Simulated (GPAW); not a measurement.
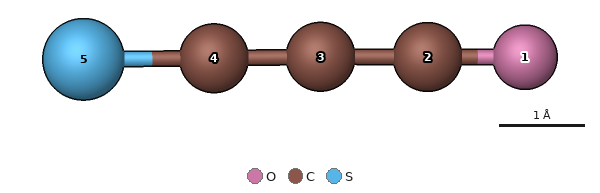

Figure 1. The structure (ball-and-stick view, seen on its broad side; atoms are numbered from 1 in the order of the input). Bond lengths as drawn: C–C 1.27 Å, C–O 1.16 Å and C–S 1.55 Å.

**Run report: C$_{3}$OS, atomisation calculation**

C$_{3}$OS (3-thioxo-1,2-propadien-1-one), SMILES O=C=C=C=S, computed with PBE/plane waves, scalar-relativistic datasets (GPAW 26.7.0).

The geometry comes from this level: GFN2-xTB.

### The input (C3OS.py)
```python
from ase import Atoms
from gpaw import GPAW, PW

# Atomic positions
mol = Atoms('OCCCS',
    positions=[[  0.425300,  -2.080650,   1.335200],
               [  0.233530,  -1.117050,   0.719980],
               [  0.022670,  -0.059080,   0.044180],
               [ -0.205100,   0.986300,  -0.635730],
               [ -0.476390,   2.270490,  -1.463630]])
mol.center(vacuum=4.5)

# GPAW settings
gpaw_calc = GPAW(mode=PW(600), xc='PBE', maxiter=100, symmetry='off', txt='-')
mol.calc = gpaw_calc

e = mol.get_potential_energy()
e_mol = {'PBE': e}

# Spin-polarised atoms
e_atom = {}
for symbol in sorted(set(mol.symbols)):
    atom = Atoms(symbol, cell=mol.cell, pbc=mol.pbc)
    atom.center()
    atom.calc = GPAW(mode=PW(600),
                     xc='PBE',
                     maxiter=150,
                     symmetry='off',
                     hund=True,
                     txt=f'{symbol}_atom.txt')
    e = atom.get_potential_energy()
    e_atom[symbol] = {'PBE': e}

atomisation = {xc: sum(e_atom[x][xc] for x in mol.symbols) - e_mol[xc] for xc in e_mol}
for xc, de in atomisation.items():
    print(f'{xc:32} {de:9.3f} eV')
```

Hardware: 1 thread of Intel Xeon @ 2.50GHz (Skylake/Cascade Lake), 16 GiB of memory available, shared host.

Launch command:
```bash
python3 C3OS.py
```

### Output
```
__  _  _
 | _ |_)|_||  |
 |__||  | ||/\| - 26.7.0

units:  Angstrom and eV
cores:  1
OpenMP: False

Versions:
  Python: 3.12.14
  ASE:    3.29.0
  Numpy:  2.5.5
  Scipy:  1.18.1
  Libxc:  7.0.0

        _gpaw.cpython-312-x86_64-linux-gnu.so

Input parameters:
  mode=PW(ecut=600.0),
  maxiter=100,
  symmetry=Symmetry(point_group=False, time_reversal=False),
  xc=XC(name='PBE')

Diagonalizing LCAO Hamiltonian
Converting LCAO to pw mode
         .-----------------------.
        /|                       |
       / |                       |
      /  |                       |
     /   |                       |
    /    |                       |
   /     |                       |
  /      |                       |
 *       |                       |
 |       |                       |
 |       |                       |
 |       |       O               |
 |       |                       |
 |       |                       |
 |       .-----------------------.
 |      /                       /
 |     /                       /
 |    /                       /
 |   /                       /
 |  /                       /
 | /                       /
 |/                       /
 *-----------------------*

Atoms  # Å, Bohr magnetons
|   | symbol |        x |        y |        z |    initial magnetic moments |
|---|--------|----------|----------|----------|-----------------------------|
| 0 |      O | 5.401690 | 4.500000 | 7.298830 | ( 0.0000,  0.0000,  0.0000) |
| 1 |      C | 5.209920 | 5.463600 | 6.683610 | ( 0.0000,  0.0000,  0.0000) |
| 2 |      C | 4.999060 | 6.521570 | 6.007810 | ( 0.0000,  0.0000,  0.0000) |
| 3 |      C | 4.771290 | 7.566950 | 5.327900 | ( 0.0000,  0.0000,  0.0000) |
| 4 |      S | 4.500000 | 8.851140 | 4.500000 | ( 0.0000,  0.0000,  0.0000) |

Unit cell  # Å
| periodic |        x |         y |         z |   lengths |    angles |
|----------|----------|-----------|-----------|-----------|-----------|
|       no | 9.901690 |  0.000000 |  0.000000 |  9.901690 | 90.000000 |
|       no | 0.000000 | 13.351140 |  0.000000 | 13.351140 | 90.000000 |
|       no | 0.000000 |  0.000000 | 11.798830 | 11.798830 | 90.000000 |

Number of symmetries: 1
Symmetry operations  # r_c * U_cc + t_c -> r_c
|   | kind |            matrix            |
|---|------|------------------------------|
| 0 |  E   |  1, 0, 0,  0, 1, 0,  0, 0, 1 |

BZ-sampling:
  Number of BZ points: 1
  Number of IBZ points: 1

  Monkhorst-Pack size: [1, 1, 1]
  Monkhorst-Pack shift: [0, 0, 0]

K-points  # in reciprocal-cell coordinates
|   |                                coordinates |     weight |
|---|--------------------------------------------|------------|
| 0 | (  0.00000000,   0.00000000,   0.00000000) | 1.00000000 |

Plane wave coefficients: 26053
Cutoff: 600.0 eV

Spin-components: 1 (collinear spins)
Bands:           19
Projectors:      25
Spin-degeneracy: 2
Datatype:        float64

  Storage: CPU
  Wave functions: 7_920_112 bytes (7_920_112 per core)
  Projectors: 12_088_592 bytes (12_088_592 per core)

Parallelization:
  kpt:    1
  domain: 1
  band:   1

Density:
  Valence electrons: 24.0
  Components: 1
  Grid points: [56 80 70]
  Charge: 0.0  # |e|

Potential:
  Grid points: [56 80 70]

species:
  O:
    name:    Oxygen
    Z:       8.0
    valence: 6
    core:    2
    charge:  0.0  # [|e|]
    file:    O.PBE.gz
    compensation charges:
      type: gauss
      rc: 0.21  # [Å]
      lmax: 2
    cutoffs:
      filter: 1.17  # [Å]
      core: 0.83  # [Å]
    projectors
    | kind |    occ | energy [eV] | rcut [Å] |
    |------|--------|-------------|----------|
    |   2s |  2.000 |     -23.961 |    0.688 |
    |   2p |  4.000 |      -9.029 |    0.598 |
    |    s |        |       3.251 |    0.688 |
    |    p |        |      18.182 |    0.598 |
    |    d |        |       0.000 |    0.619 |

    Using partial waves for O as LCAO basis

  C:
    name:    Carbon
    Z:       6.0
    valence: 4
    core:    2
    charge:  0.0  # [|e|]
    file:    C.PBE.gz
    compensation charges:
      type: gauss
      rc: 0.20  # [Å]
      lmax: 2
    cutoffs:
      filter: 1.14  # [Å]
      core: 1.14  # [Å]
    projectors
    | kind |    occ | energy [eV] | rcut [Å] |
    |------|--------|-------------|----------|
    |   2s |  2.000 |     -13.751 |    0.635 |
    |   2p |  2.000 |      -5.284 |    0.635 |
    |    s |        |      13.461 |    0.635 |
    |    p |        |      21.927 |    0.635 |
    |    d |        |       0.000 |    0.635 |

    Using partial waves for C as LCAO basis

  S:
    name:    Sulfur
    Z:       16.0
    valence: 6
    core:    10
    charge:  0.0  # [|e|]
    file:    S.PBE.gz
    compensation charges:
      type: gauss
      rc: 0.24  # [Å]
      lmax: 2
    cutoffs:
      filter: 1.77  # [Å]
      core: 1.66  # [Å]
    projectors
    | kind |    occ | energy [eV] | rcut [Å] |
    |------|--------|-------------|----------|
    |   3s |  2.000 |     -17.254 |    0.974 |
    |   3p |  4.000 |      -7.008 |    0.979 |
    |    s |        |       9.957 |    0.974 |
    |    p |        |      20.203 |    0.979 |
    |    d |        |       0.000 |    0.900 |

    Using partial waves for S as LCAO basis

Reference energy: -15981.356545  # eV

eigensolver:
  PPCG
  Converge bands: occupied
  niter=2

density mixing:
  MSR1-Mixer
  Pratt-step length: 0.05
  Maximum mixing coefficient: 0.75
  Old densities: 10
  SVD Regularization: 0.005
  Good broyden scale: 1.0
  Trust region scale: 1.0
  Backstep threshold: 4.0
  History deletion threshold: 6.0
  Fourier metric: weight=20.0, sigma=0.015

occupation numbers:
  # Zero width

poisson solver:
  ecut: 4800.0  # eV

xc functional:
  name: PBE with 2 nearest neighbor stencil

Initialization done in: 3.669 s

convergence criteria:
- Maximum [total energy] change in last 3 cyles: 0.0005 eV / valence electron
- Maximum integral of absolute [dens]ity change: 0.0001 electrons / valence electron
- Maximum integral of absolute [eigenst]ate change: 4e-08 eV^2 / valence electron
maximum number of iterations: 100

SCF iterations
|iter     |     time |      energy | eigst |  dens |
|---------|----------|-------------|-------|-------|
|iter:   1| 00:00:05 |  -39.243131 | +0.65 |       |
|iter:   2| 00:00:06 |  -38.409402 | -1.05 | -0.77 |
|iter:   3| 00:00:08 |  -36.180865 | -1.03 | -0.84 |
|iter:   4| 00:00:10 |  -35.964098 | -1.63 | -1.26 |
|iter:   5| 00:00:12 |  -35.949962 | -2.30 | -1.62 |
|iter:   6| 00:00:14 |  -35.939375 | -2.88 | -1.86 |
|iter:   7| 00:00:16 |  -35.940195c| -3.63 | -2.23 |
|iter:   8| 00:00:19 |  -35.940216c| -4.45 | -2.78 |
|iter:   9| 00:00:21 |  -35.940240c| -5.45 | -3.16 |
|iter:  10| 00:00:23 |  -35.940241c| -6.42 | -3.71 |
|iter:  11| 00:00:25 |  -35.940241c| -7.51c| -4.26c|

Converged in 11 steps
SCF loop duration: 21.219 s (1.929 s/step)
Energy contributions relative to reference atoms: (reference = -15981.356545)

Energy contributions:
  Kinetic:          42.483244
  Coulomb:         -45.243728
  Zero:              0.269765
  External:          0.000000
  Xc:              -33.449523
  Entropy:           0.000000
  Spinorbit:         0.000000
  ----------------------------
  Free energy:     -35.940241
  Extrapolated:    -35.940241

dipole moment: (-0.025402, 0.123512, -0.078869)  # |e|*Ang

Fermi level: -4.610
Eigenvalues  # (at kpt = [0.000, 0.000, 0.000])
| band index |      eig [eV] | occ [0-2] |
|------------|---------------|-----------|
|          0 |       -28.222 |     2.000 |
|        ... |               |           |
|          4 |       -12.553 |     2.000 |
|          5 |       -11.392 |     2.000 |
|          6 |       -11.392 |     2.000 |
|          7 |       -11.064 |     2.000 |
|          8 |        -9.088 |     2.000 |
|          9 |        -9.087 |     2.000 |
|         10 |        -6.325 |     2.000 |
|         11 |        -6.324 |     2.000 |
|         12 |        -2.895 |     0.000 |
|         13 |        -2.895 |     0.000 |
|         14 |        -0.399 |     0.000 |
|         15 |         0.387 |     0.000 |
|         16 |         0.584 |     0.000 |
|         17 |         0.947 |     0.000 |
|         18 |         0.980 |     0.000 |

Gap: 3.429 eV
Transition (v -> c):
  (s=0, k=0, n=11, [0.00, 0.00, 0.00]) -> (s=0, k=0, n=12, [0.00, 0.00, 0.00])
No difference between direct/indirect transitions
vacuum-level: 0.373  # V
PBE                                 28.809 eV
```

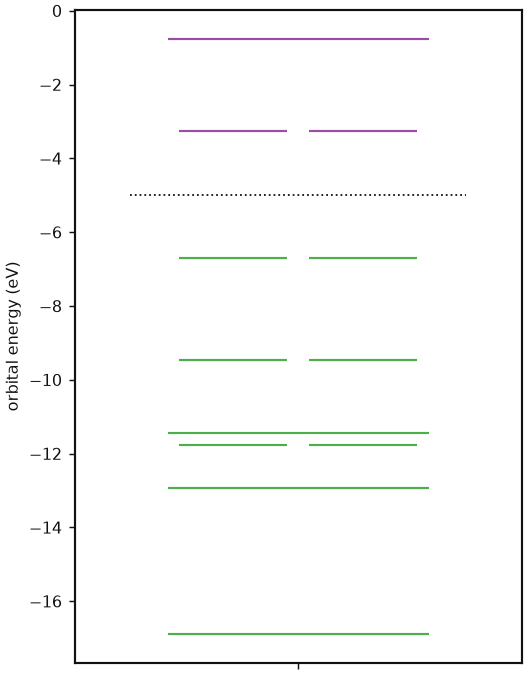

Figure 2. Orbital energies near the frontier; the dotted line parts filled from empty levels, and levels within 0.02 eV of each other stand side by side. Highest filled −6.70 eV, lowest empty −3.27 eV, 3.43 eV apart.

### Key numbers

| quantity | value |
| --- | --- |
| outcome | converged |
| energy relative to the program's reference atoms | −35.9402 eV |
| atomisation energy | 28.809 eV |
| HOMO | −6.70 eV |
| LUMO | −3.27 eV |
| dipole moment | 0.71 D |
| wall time | 81 s |
| peak memory | 1.2 GiB |
